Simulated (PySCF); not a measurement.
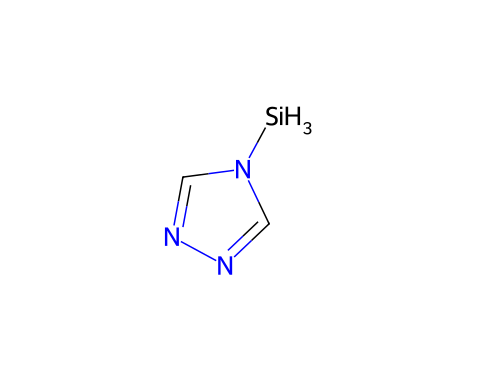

Give its SMILES.

Answer. [SiH3]n1cnnc1

Give the formula, hydrogens included.

Answer. C2H5N3Si.

An optimisation with PBE0-D3(BJ)/def2-SVP gave a structure of which point group?

Answer. Cs.

The parts below concern this one geometry. Atoms keep their numbers from picture to picture. Computed geometry: PBE0-D3(BJ)/def2-SVP optimisation. No frequency run is at hand to confirm it as a minimum.

### Polarisability

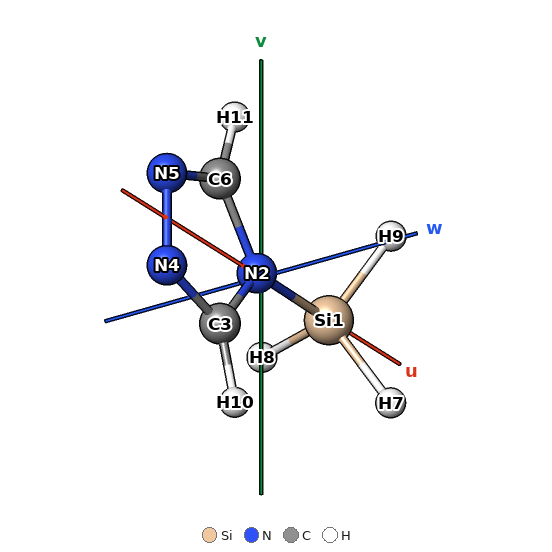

The lines u, v and w are the principal axes of the static dipole polarisability. No frequency run is at hand to confirm it as a minimum. Method: HF/def2-SVPD (PySCF 2.14.0).

Along which axis is the molecule most polarisable, and along which least?

Answer. Most along u (nearly parallel to the Si1–N2 bond), least along w.

Give the three principal values.

Answer. u 75.6, v 66.2, w 47.5 bohr³; mean 63.1, anisotropy 24.7 bohr³.

### Ring current

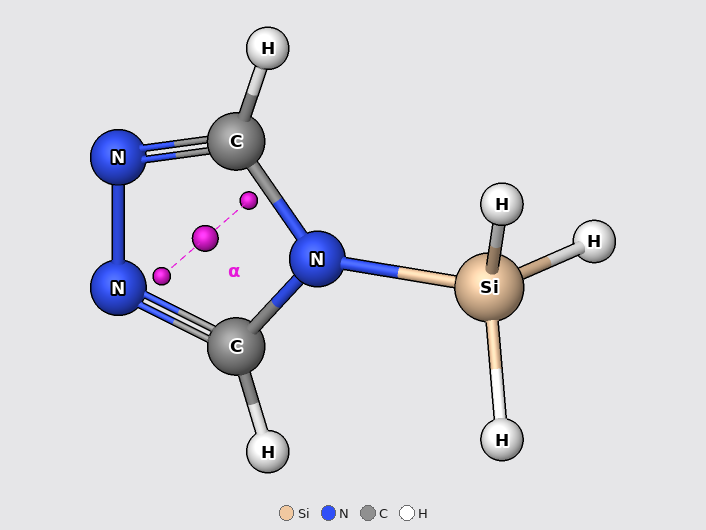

The small points mark where nucleus-independent chemical shifts (NICS) were computed: at the centre of each lettered ring and 1 Å above and below it. No frequency run is at hand to confirm it as a minimum. Properties computed with GIAO B97-D/pcSseg-2 NMR shielding, non-relativistic, gas phase (PySCF 2.14.0).

Give NICS(0), NICS(1) and the out-of-plane component NICS(1)zz for each ring (means of the two sides).

```csv
ring,members,NICS(0),NICS(1),NICS(1)zz
α,C2N3,−11.8,−11.1,−31.8
```

Values in ppm.

What do the values say about the ring currents?

Answer. Ring α: diatropic, as in an aromatic ring. NICS is one index among several.

### NMR shielding

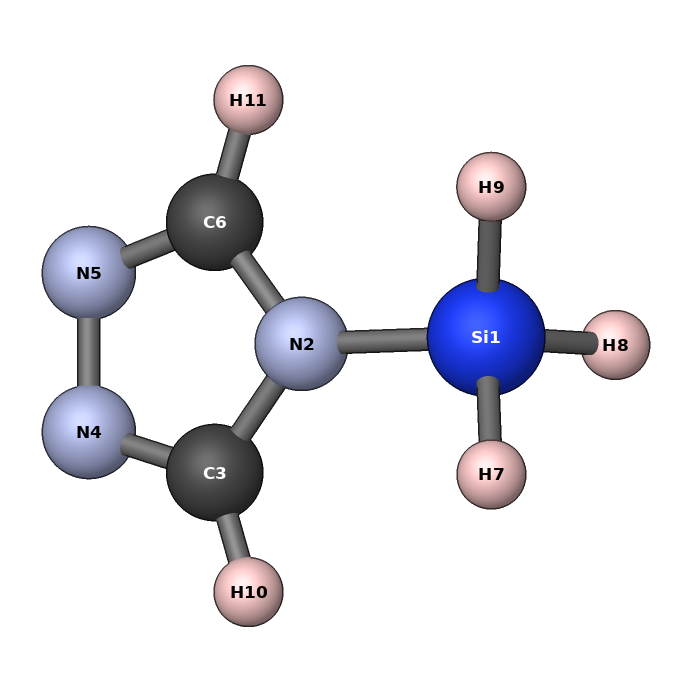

No frequency run is at hand to confirm it as a minimum. Method: GIAO PBE0/cc-pVDZ NMR shielding, non-relativistic, gas phase (PySCF 2.14.0). Principal shieldings σ11 ≤ σ22 ≤ σ33, span Ω = σ33 − σ11, skew κ = 3(σiso − σ22)/Ω.

Give the shielding tensors of the Si atoms.

```
atom    σ11    σ22    σ33   σiso     Ω     κ
 Si1  439.3  450.7  503.5  464.5  64.2  0.64
```

Shieldings and span in ppm.

### Excitation

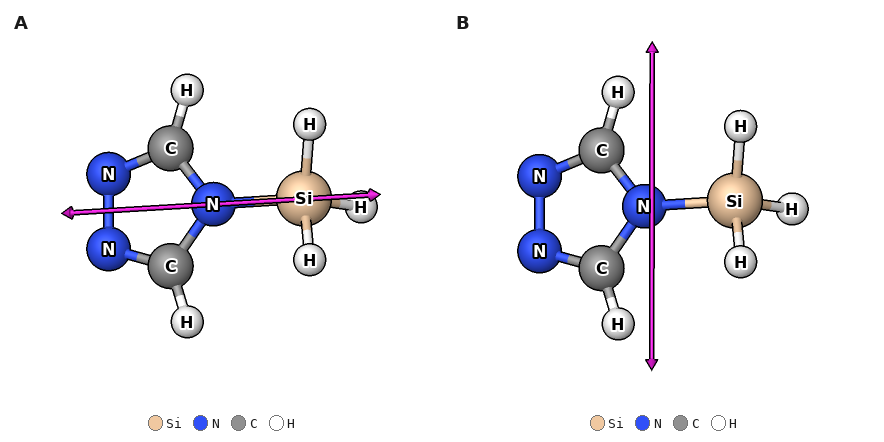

The double arrows show the directions of two transition dipoles from the ground state (lengths mean nothing). No frequency run is at hand to confirm it as a minimum. Method: TDDFT HF/def2-SVPD, vertical, gas phase, core orbitals frozen in the response (PySCF 2.14.0).

One belongs to singlet state 1 and one to singlet state 5. Which is which?

Answer. A: state 5, 7.99 eV (155 nm), oscillator strength 0.030, of mixed character, with the largest part HOMO → LUMO+2 (weight 0.32).
B: state 1, 7.12 eV (174 nm), oscillator strength 0.10, mainly HOMO → LUMO+5 (weight 0.58).

Wall time of the runs with 11 atoms in the input: PBE0/cc-pVDZ NMR shielding, 10 s; TDDFT HF/def2-SVPD, 16 s; PBE0-D3(BJ)/def2-SVP geometry optimisation, 52 s; B97-D/pcSseg-2 NMR shielding, 59 s. They ran on one thread of Arm Neoverse V1. This isn't a like-for-like benchmark. The hosts were shared with other jobs, which can slow a run.
